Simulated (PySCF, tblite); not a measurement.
# C5H12B2FN: geometry, infrared bands and NMR shifts

Wanted: the infrared bands and NMR shifts of C5H12B2FN (`BN(B(F)CC)C1CC1`), by calculation.

Computed with tblite 0.8.0 and PySCF 2.14.0, with density-fitted response routines of our own, on a single molecule in the gas phase. Atoms are numbered from 0 throughout.

**1. The molecule as given**

21 atoms, charge 0, multiplicity 1; geometry from: force field or distance geometry start.

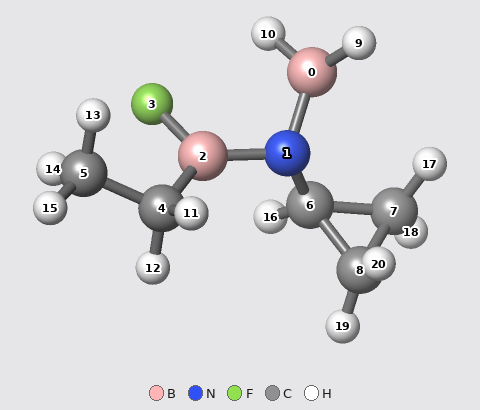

As it starts; boron pink, nitrogen blue, fluorine green, carbon grey, hydrogen white, atoms numbered; sticks join atoms by distance.

**2. Geometry optimisation with GFN2-xTB**

What the job is given:

```
{"job": {"kind": "relax", "xc": "GFN2-xTB", "basis": "xTB"}, "charge": 0, "multiplicity": 1}
B      0.639300     0.735200     2.000700
N      0.461100     0.030800     0.657400
B     -0.935500     0.210700     0.147400
F     -1.648400     1.463900     0.464300
C     -1.753800    -0.845900    -0.676700
C     -3.237200    -0.488300    -0.546700
C      1.463900     0.553300    -0.272900
C      2.940500     0.423000     0.065200
C      2.305600    -0.599000    -0.846100
H      0.969900     0.064400     2.920400
H      0.044700     1.763800     2.180000
H     -1.659400    -1.891000    -0.340000
H     -1.481000    -0.805100    -1.765500
H     -3.496600    -0.541100     0.520400
H     -3.339500     0.562800    -0.902000
H     -3.884400    -1.173900    -1.132400
H      1.225400     1.409500    -0.902500
H      3.135400     0.191000     1.126000
H      3.677900     1.092800    -0.388300
H      2.414700    -0.552500    -1.928000
H      2.148600    -1.587500    -0.381200
```

Command:

```bash
$ OMP_NUM_THREADS=1 python probes_run.py task.json out
```

One launch serves the whole session: the jobs run in the order shown.

The log of the run:

```text
step      E/eV     max force
  0    -733.09053    2.936
  1    -733.48652    2.089
  2    -733.73595    2.299
  3    -733.83281    0.710
  4    -733.90360    0.547
  5    -733.96696    0.896
  6    -734.02354    1.043
  7    -734.09782    0.843
  8    -734.15939    0.753
  9    -734.22985    0.742
 10    -734.29560    0.774
 11    -734.37804    0.808
 12    -734.46695    0.674
 13    -734.54911    0.711
 14    -734.61149    0.622
 15    -734.68099    0.632
 16    -734.75841    0.733
 17    -734.82673    0.649
 18    -734.87607    0.609
 19    -734.90289    0.545
 20    -734.92773    0.496
 21    -734.95301    0.474
 22    -735.00591    0.434
 23    -735.02719    0.337
 24    -735.06206    0.335
 25    -735.08449    0.408
 26    -735.11750    0.398
 27    -735.14704    0.406
 28    -735.17353    0.347
 29    -735.18942    0.342
 30    -735.19735    0.419
 31    -735.20860    0.288
 32    -735.21648    0.170
 33    -735.22444    0.177
 34    -735.23101    0.223
 35    -735.23775    0.188
 36    -735.24497    0.191
 37    -735.25189    0.150
 38    -735.25723    0.156
 39    -735.26188    0.163
 40    -735.26737    0.180
 41    -735.27291    0.204
 42    -735.27773    0.164
 43    -735.28308    0.173
 44    -735.28999    0.226
 45    -735.29761    0.244
 46    -735.30440    0.214
 47    -735.31009    0.174
 48    -735.31604    0.153
 49    -735.32367    0.189
 50    -735.33251    0.228
 51    -735.34171    0.254
 52    -735.35163    0.205
 53    -735.36196    0.226
 54    -735.37294    0.272
 55    -735.38483    0.268
 56    -735.39572    0.212
 57    -735.40475    0.222
 58    -735.41307    0.206
 59    -735.42092    0.178
 60    -735.42723    0.180
 61    -735.43162    0.135
 62    -735.43454    0.170
 63    -735.43614    0.168
 64    -735.43951    0.141
 65    -735.44257    0.098
 66    -735.44473    0.092
 67    -735.44679    0.104
 68    -735.44840    0.095
 69    -735.45014    0.085
 70    -735.45243    0.099
 71    -735.45479    0.106
 72    -735.45708    0.099
 73    -735.45946    0.099
 74    -735.46188    0.092
 75    -735.46416    0.094
 76    -735.46597    0.087
 77    -735.46745    0.086
 78    -735.46894    0.079
 79    -735.47073    0.089
 80    -735.47300    0.115
 81    -735.47542    0.099
 82    -735.47745    0.108
 83    -735.47937    0.104
 84    -735.48172    0.118
 85    -735.48567    0.110
 86    -735.49015    0.173
 87    -735.49416    0.126
 88    -735.49707    0.132
 89    -735.49944    0.144
 90    -735.50126    0.168
 91    -735.50331    0.112
 92    -735.50473    0.092
 93    -735.50552    0.065
 94    -735.50644    0.063
 95    -735.50753    0.066
 96    -735.50837    0.076
 97    -735.50882    0.055
 98    -735.50911    0.041
 99    -735.50943    0.045
100    -735.50976    0.051
101    -735.51001    0.042
102    -735.51020    0.035
103    -735.51043    0.042
104    -735.51073    0.054
105    -735.51101    0.048
106    -735.51118    0.028
107    -735.51128    0.024
108    -735.51140    0.033
109    -735.51155    0.040
110    -735.51169    0.029
111    -735.51179    0.017
112    -735.51184    0.015
113    -735.51189    0.017
114    -735.51193    0.017
115    -735.51197    0.010
116    -735.51199    0.009
```

Step by step: (not every step is listed)

```csv
step,energy from step 0 (eV),largest force (eV/Å)
0,0.0000,2.9361
1,-0.3960,2.0888
2,-0.6454,2.2989
3,-0.7423,0.7098
4,-0.8131,0.5474
5,-0.8764,0.8956
6,-0.9330,1.0431
7,-1.0073,0.8431
8,-1.0689,0.7530
18,-1.7855,0.6093
28,-2.0830,0.3467
38,-2.1667,0.1564
48,-2.2255,0.1533
58,-2.3225,0.2059
68,-2.3579,0.0949
78,-2.3784,0.0794
88,-2.4065,0.1325
98,-2.4186,0.0412
108,-2.4209,0.0328
111,-2.4213,0.0167
112,-2.4213,0.0154
113,-2.4214,0.0169
114,-2.4214,0.0167
115,-2.4214,0.0105
116,-2.4215,0.0095
```

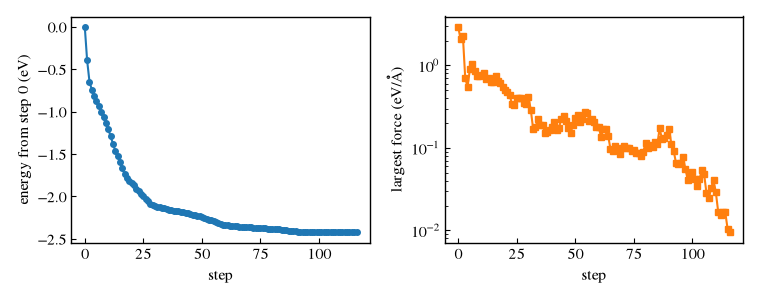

Energy and largest force along the relaxation.

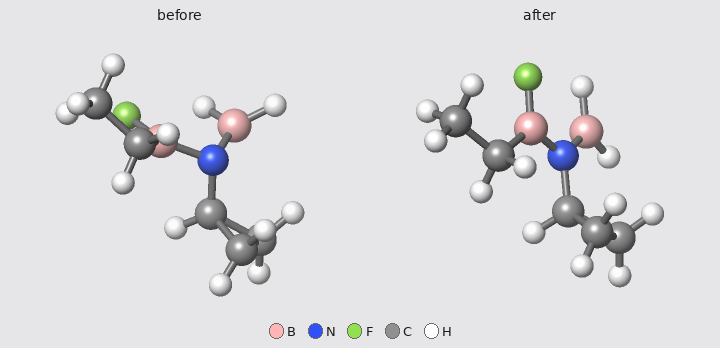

Before and after, at one scale.

Close pairs (by a distance rule), those that changed most:

```csv
bond,before (Å),after (Å),change (Å)
B2–F3,1.476,1.330,-0.146
B0–N1,1.527,1.413,-0.114
N1–B2,1.498,1.432,-0.066
C6–C8,1.538,1.501,-0.037
B0–H10,1.202,1.166,-0.035
C4–H12,1.123,1.092,-0.031
C5–H14,1.114,1.087,-0.027
C7–H17,1.103,1.078,-0.025
```

The final coordinates are the input of the step that follows.

**3. Harmonic vibrations with GFN2-xTB**

What the job is given:

```
{"job": {"kind": "ir", "xc": "GFN2-xTB", "basis": "xTB"}, "charge": 0, "multiplicity": 1}
B      0.742978     1.338658     1.995485
N      0.357877     0.639966     0.829277
B     -0.973588     0.158936     0.617100
F     -1.832573     0.250238     1.628992
C     -1.486139    -0.465482    -0.755117
C     -3.012100    -0.525852    -0.873264
C      1.301762     0.473679    -0.254530
C      2.718001     0.071173     0.013348
C      1.775396    -0.899444    -0.632920
H      1.816516     1.798644     2.061020
H     -0.026769     1.458934     2.863427
H     -1.088275    -1.478655    -0.861823
H     -1.087467     0.094098    -1.604300
H     -3.435791    -1.097987    -0.052200
H     -3.433673     0.475707    -0.836942
H     -3.309385    -0.991292    -1.810755
H      1.135727     1.176042    -1.066476
H      3.002499    -0.116425     1.036167
H      3.497144     0.518696    -0.584550
H      1.899251    -1.134988    -1.678639
H      1.429689    -1.727705    -0.033772
```

The log of the run:

```text
mode    cm-1     km/mol
  1      15.2      0.16
  2      63.1      0.50
  3      80.0      0.02
  4     130.1      0.15
  5     178.4      0.65
  6     203.7      0.56
  7     228.3      1.15
  8     294.1      1.24
  9     327.6      1.76
 10     344.3      0.02
 11     407.4      4.49
 12     444.3     10.16
 13     512.1      4.74
 14     516.2      7.51
 15     677.5      4.14
 16     761.5     72.20
 17     798.5      1.26
 18     832.4      3.51
 19     852.9     46.87
 20     858.7    104.43
 21     958.9     13.11
 22     987.3     12.01
 23     996.1      3.51
 24    1012.4     17.25
 25    1027.4      5.72
 26    1063.0      0.50
 27    1070.5      0.26
 28    1084.6      4.00
 29    1089.1      2.08
 30    1097.4      8.66
 31    1153.8      0.11
 32    1188.5      2.76
 33    1212.7     55.24
 34    1235.6      8.70
 35    1254.9    105.86
 36    1276.3    261.44
 37    1320.9     81.43
 38    1338.3    497.28
 39    1366.9     61.86
 40    1415.6      0.58
 41    1428.6      0.66
 42    1473.5      3.09
 43    1480.5     10.12
 44    1504.1      2.18
 45    1508.8      6.10
 46    2638.9    141.06
 47    2690.0    130.16
 48    2952.1     31.87
 49    2980.0     24.39
 50    2992.2     38.27
 51    3024.2     52.33
 52    3040.0     40.45
 53    3049.4     29.20
 54    3091.2     23.09
 55    3092.3     10.66
 56    3102.7     15.56
 57    3120.6     39.85
```

The strongest bands and the atoms that carry them (share of the mass-weighted mode):

```csv
cm⁻¹,km/mol,atoms
762,72.2,"H12 20 %, H11 20 %, B2 19 %, C4 17 %"
859,104.4,"H9 28 %, H10 24 %, B0 19 %"
1255,105.9,"H16 46 %, B2 13 %"
1276,261.4,"B2 32 %, N1 19 %, H16 14 %"
1321,81.4,"H12 22 %, C4 16 %, B2 13 %"
1338,497.3,"N1 38 %, B0 24 %, B2 13 %"
2639,141.1,"H9 82 %, H10 13 %"
2690,130.2,"H10 79 %, H9 11 %, B0 10 %"
```

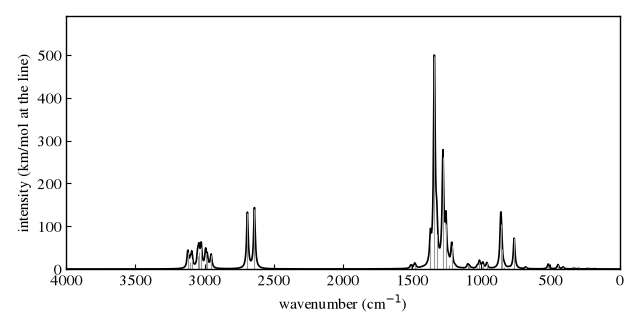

The infrared spectrum from these modes, unscaled. Lines are broadened to a width of 14 cm⁻¹ (Lorentzian).

**4. Nuclear shieldings: PBE0/pcSseg-1**

Settings changed since step 3:

```diff
@@ -1,2 +1,2 @@
-{"job": {"kind": "ir", "xc": "GFN2-xTB", "basis": "xTB"}, "charge": 0, "multiplicity": 1}
+{"job": {"kind": "nmr", "xc": "PBE0", "basis": "pcSseg-1"}, "charge": 0, "multiplicity": 1}
 B      0.742978     1.338658     1.995485
```

Method: GIAO PBE0/pcSseg-1 NMR shielding, non-relativistic, gas phase.

The log of the run:

```text
coarse grid: 17192 points
cycle   1  E = -401.4994314444  dE =  1.047e+00  |g| = 5.887e-01  |ddm| = 3.894e+00
cycle   2  E = -401.4758224395  dE =  2.361e-02  |g| = 7.418e-01  |ddm| = 9.062e-01
cycle   3  E = -401.5732359821  dE = -9.741e-02  |g| = 7.814e-02  |ddm| = 4.935e-01
cycle   4  E = -401.5741193360  dE = -8.834e-04  |g| = 3.564e-02  |ddm| = 7.438e-02
cycle   5  E = -401.5743599653  dE = -2.406e-04  |g| = 7.755e-03  |ddm| = 2.764e-02
cycle   6  E = -401.5743712464  dE = -1.128e-05  |g| = 3.238e-03  |ddm| = 7.016e-03
cycle   7  E = -401.5743734004  dE = -2.154e-06  |g| = 5.465e-04  |ddm| = 2.509e-03
final grid: 165520 points
cycle   8  E = -401.6282874687  dE = -7.867e-05  |g| = 9.647e-03  |ddm| = 4.021e-02
cycle   9  E = -401.6282805678  dE =  6.901e-06  |g| = 1.111e-02  |ddm| = 1.668e-02
cycle  10  E = -401.6283107364  dE = -3.017e-05  |g| = 1.013e-03  |ddm| = 8.899e-03
cycle  11  E = -401.6283109277  dE = -1.913e-07  |g| = 4.060e-04  |ddm| = 9.681e-04
cycle  12  E = -401.6283109594  dE = -3.175e-08  |g| = 8.047e-05  |ddm| = 3.183e-04
cycle  13  E = -401.6283109610  dE = -1.584e-09  |g| = 1.992e-05  |ddm| = 9.554e-05
cycle  14  E = -401.6283109611  dE = -7.390e-11  |g| = 5.758e-06  |ddm| = 1.831e-05
converged SCF energy = -401.6283109611

GIAO shielding tensors (ppm)
atom      isotropic    diamagn.    paramagn.     s11        s22        s33       span
  0 B       52.227     195.699    -143.472     13.363     23.560    119.757    106.395
  1 N       78.661     324.686    -246.025    -65.551     75.127    226.409    291.960
  2 B       62.122     194.405    -132.283     28.352     75.034     82.980     54.628
  3 F      248.462     469.187    -220.725     82.130    217.878    445.379    363.249
  4 C      173.907     256.166     -82.259    161.812    172.948    186.961     25.149
  5 C      177.181     243.856     -66.674    170.664    174.300    186.580     15.916
  6 C      149.681     246.495     -96.814    108.260    135.676    205.106     96.846
  7 C      175.997     258.774     -82.777    143.983    176.901    207.107     63.124
  8 C      175.432     251.441     -76.008    141.493    174.891    209.914     68.422
  9 H       26.252      31.101      -4.849     22.461     25.854     30.441      7.979
 10 H       26.029      31.523      -5.494     23.732     25.242     29.114      5.381
 11 H       30.519      34.779      -4.260     24.270     31.369     35.918     11.648
 12 H       30.387      35.487      -5.100     24.516     31.539     35.107     10.592
 13 H       30.405      28.676       1.728     25.771     28.790     36.653     10.881
 14 H       30.734      28.699       2.034     26.264     28.611     37.326     11.062
 15 H       30.582      27.581       3.001     25.333     28.507     37.907     12.574
 16 H       28.890      32.435      -3.545     23.141     27.475     36.054     12.913
 17 H       31.021      33.032      -2.011     25.928     28.175     38.960     13.032
 18 H       30.860      31.262      -0.402     25.135     26.722     40.722     15.587
 19 H       31.062      31.571      -0.509     25.873     27.103     40.210     14.337
 20 H       31.584      32.626      -1.041     27.851     28.429     38.473     10.621
```

Run time: 43 s. Hardware: 1 thread of Arm Neoverse V2, shared host; peak memory 1 GiB.

Shifts follow as δ = σ(reference) − σ, with reference shieldings (ppm) from runs at the same level and on the same kind of geometry: ¹H TMS 31.72, ¹³C TMS 186.9, ¹⁹F CFCl3 170.9, ¹⁵N NH3 267.7, ¹¹B BF3·OEt2 100.1. The references are single molecules in the gas phase, so shifts against H2O, NH3, PH3, H3PO4 or CFCl3 are not on the usual liquid scales and can be off by tens of ppm. Atoms listed in one row are averaged.

```csv
atoms,environment,σ (ppm),δ (ppm),δ scaled to CDCl3
C6,three-membered-ring carbon,149.7,37.2,34.4
C4,sp3 CH2 bonded to B,173.9,13.0,10.8
"C7, C8",three-membered-ring carbon,175.7,11.2,9.0
C5,methyl carbon,177.2,9.7,7.6
"H9, H10",hydrogen on a boron bonded to N,26.14,5.58,–
H16,hydrogen on a three-membered-ring carbon,28.89,2.83,2.77
"H11, H12",hydrogen on an sp3 CH2 bonded to B,30.45,1.26,1.30
"H13, H14, H15",hydrogen on a methyl carbon,30.57,1.14,1.18
"H18, H19",hydrogen on a three-membered-ring carbon,30.96,0.76,0.82
"H17, H20",hydrogen on a three-membered-ring carbon,31.30,0.41,0.50
B0,"boron bonded to N, 2 H",52.2,47.8,–
B2,"boron bonded to C, F, N",62.1,37.9,–
N1,"nitrogen bonded to C, 2 B",78.7,189.1,–
F3,fluorine bonded to B,248.5,-77.5,–
```

The scaled column applies a straight-line fit of computed shieldings to shifts measured in CDCl3, and one for carbons that bear F (root-mean-square error 0.16 ppm for H, 1.9 ppm for C).

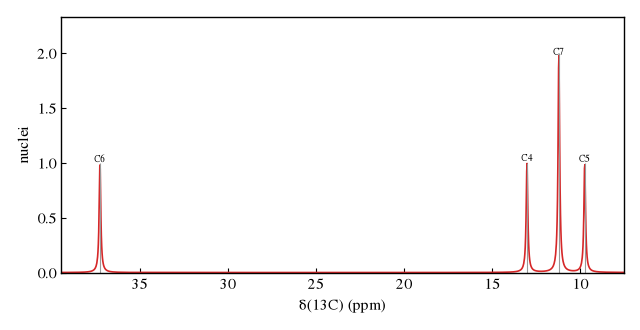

¹³C lines at the computed shifts, without couplings. Lines are broadened to a width of 0.11 ppm (Lorentzian).

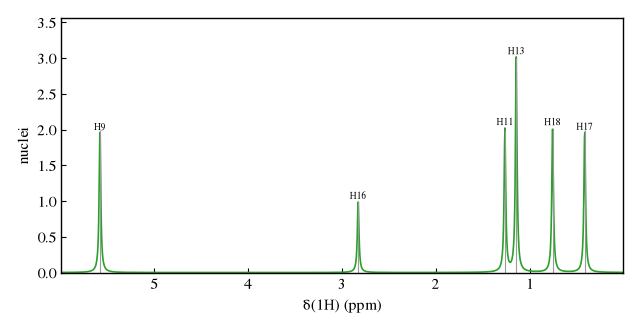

¹H lines at the computed shifts, without couplings. Lines are broadened to a width of 0.02 ppm (Lorentzian).

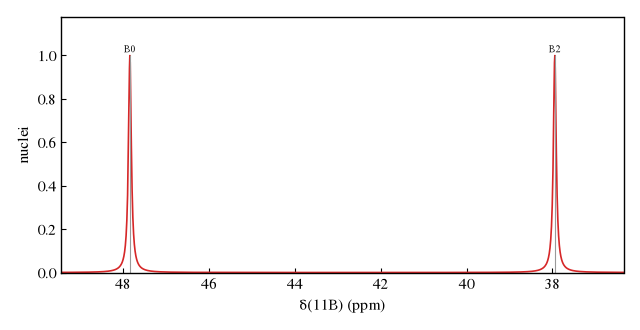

¹¹B lines at the computed shifts, without couplings. Lines are broadened to a width of 0.08 ppm (Lorentzian).

The run also stored atomic charges by several schemes (e):

```csv
atoms,Mulliken,IAO,Hirshfeld,ESP fit
B0,0.14,0.03,0.12,0.28
N1,-0.61,-0.31,-0.16,-0.33
B2,0.74,0.55,0.27,0.50
F3,-0.29,-0.32,-0.12,-0.29
C4,-0.56,-0.42,-0.15,0.08
C5,-0.26,-0.41,-0.12,-0.35
C6,-0.06,-0.03,0.02,0.15
"C7, C8",-0.19,-0.30,-0.09,-0.32
```

Mulliken charges:

B0 0.14; N1 -0.61; B2 0.74; F3 -0.29; C4 -0.56; C5 -0.26; C6 -0.06; C7 -0.18; C8 -0.20; H9 -0.01; H10 0.01; H11 0.14; H12 0.13; H13 0.12; H14 0.11; H15 0.11; H16 0.14; H17 0.14; H18 0.13; H19 0.13; H20 0.13

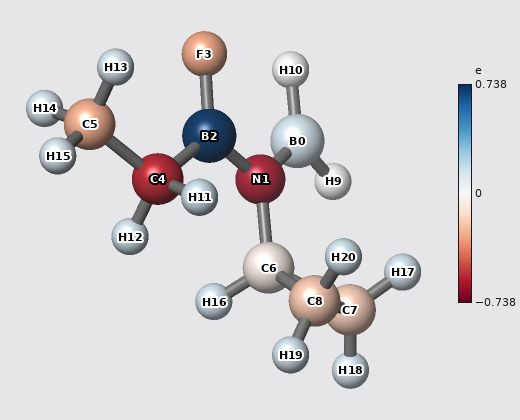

Mulliken charges, as colours on the atoms.

Mayer bond orders: B0–N1 1.21, N1–B2 1.06, B2–F3 1.10, B2–C4 0.96, C4–C5 1.07, N1–C6 0.91, C6–C7 0.98, C7–C8 0.97, C8–C6 0.97.

Ring of atoms C6, C7, C8: NICS(0) -41.1, NICS(1) -8.5, NICS(1)zz -20.4 ppm (means of both faces).

The two faces differ (NICS(1)zz -17.7 and -23.1 ppm).

In rings of three or four atoms NICS is ruled by the nearby σ bonds, so it says little on aromaticity.

Orbitals, density, ELF and potential are computed afterwards from the orbital file.

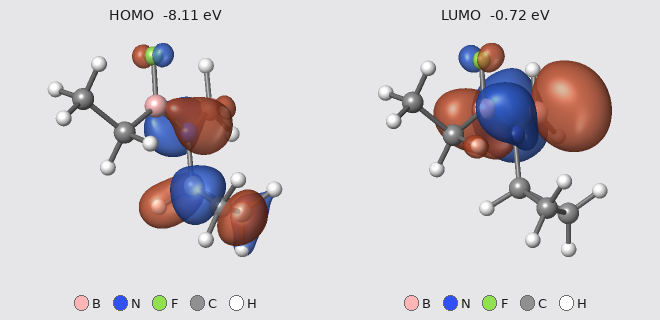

PBE0/pcSseg-1 orbitals near the gap, drawn at the value that encloses 70 % of each; the two colours are the two signs.

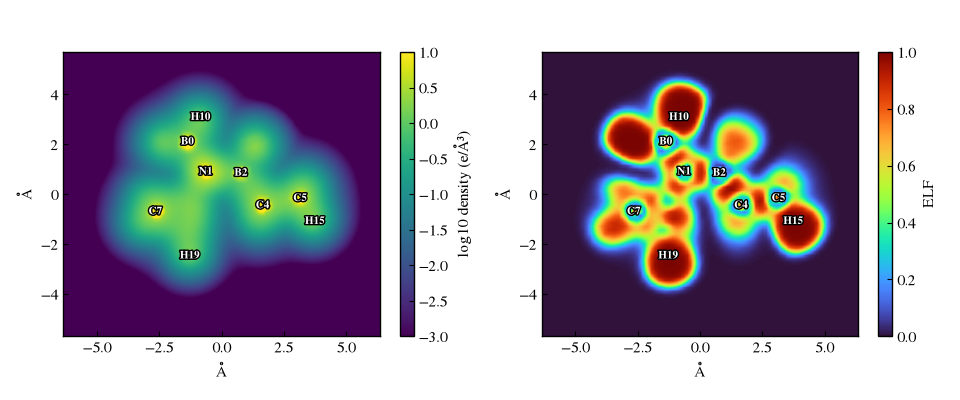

Density (left) and ELF (right) in a plane through or near 9 of the atoms.

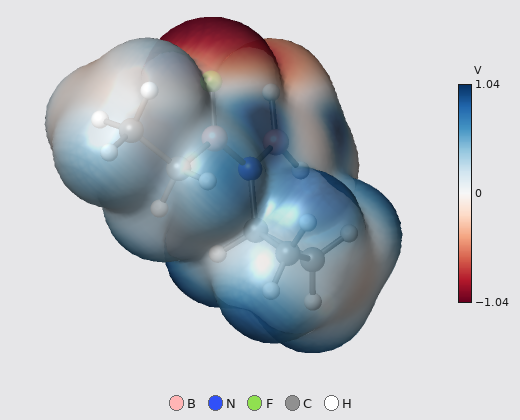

Electrostatic potential on the surface of density 0.002 e/bohr³; red is low, blue high. It runs from -1.04 V near F3 to 0.97 V near B2.

**5. Results**

| quantity | value |
| --- | --- |
| strongest single infrared mode (GFN2-xTB) | 1338 cm⁻¹, 497 km/mol |
| zero-point energy (GFN2-xTB) | 107.0 kcal/mol |
| ¹³C shifts against TMS (PBE0/pcSseg-1, means over atoms taken as alike) | 37.2, 13.0, 11.2, 9.7 ppm |
| ¹H shifts against TMS (PBE0/pcSseg-1, means over atoms taken as alike) | 5.58, 2.83, 1.26, 1.14, 0.76, 0.41 ppm |
| ¹¹B shifts against BF3·OEt2 (PBE0/pcSseg-1) | 47.8, 37.9 ppm |
| ¹⁵N shifts against NH3 (PBE0/pcSseg-1) | 189.1 ppm |
| ¹⁹F shifts against CFCl3 (PBE0/pcSseg-1) | -77.5 ppm |
| surface potential, least and greatest | -1.04 V and 0.97 V |

Over 116 steps the energy fell by 2.421 eV; of the close pairs, B2–F3 changed most, 1.476 to 1.330 Å. No mode is imaginary among the 57: a minimum at this level. The strongest single mode, at 1338 cm⁻¹, is carried by N1, B0, B2. Unscaled tight-binding wavenumbers are off by several per cent, some by more. Its intensities can rank the bands wrongly. At PBE0/pcSseg-1: The widest tensor belongs to F3: span 363 ppm, with a paramagnetic part of -221 ppm. At PBE0/pcSseg-1, counted by nearest atom on the grid, the HOMO lies on N1 28 %; C8 22 %, the LUMO on B0 39 %; B2 18 %.
